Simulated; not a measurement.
```xyz
3

Si   -0.5459    0.5506   -0.2495
Cl    1.2701    0.3308    0.7349
H    -0.7352   -0.9461   -0.4987
```

Geometry: PBE0-D4/def2-TZVP.

Theory: RKS PBE0-D4/def2-TZVPP.

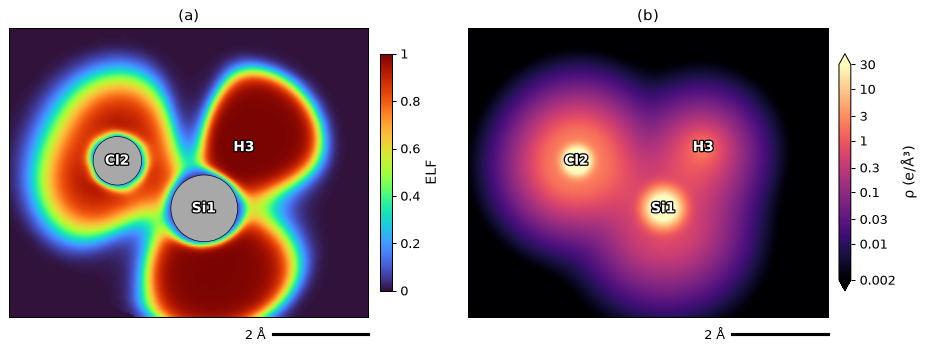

ClHSi (SMILES [SiH]Cl). (a) ELF; (b) total electron density on the molecular plane. Grey discs cover the atomic cores in the ELF map.

Question: What do the fields say about this system?

Answer: The section cuts through Si, Cl and H sites.
Si–Cl (2.08 Å): ρ at the midpoint is about 0.86 e/Å³; the ELF peaks at about 0.85 between the atoms; a polar covalent bond.
Si–H (1.53 Å): ρ is about 0.77 e/Å³ halfway; the ELF climbs to about 1 towards the hydrogen, as it does in any bond to H.
The ELF also peaks beside Si1 and Cl2, away from the bonds: lone-pair regions.

The PBE0-D4/def2-TZVPP single point behind this (3 atoms in its input) took 0.91 s of wall time on 2 threads (processor not recorded). The program was a development build.
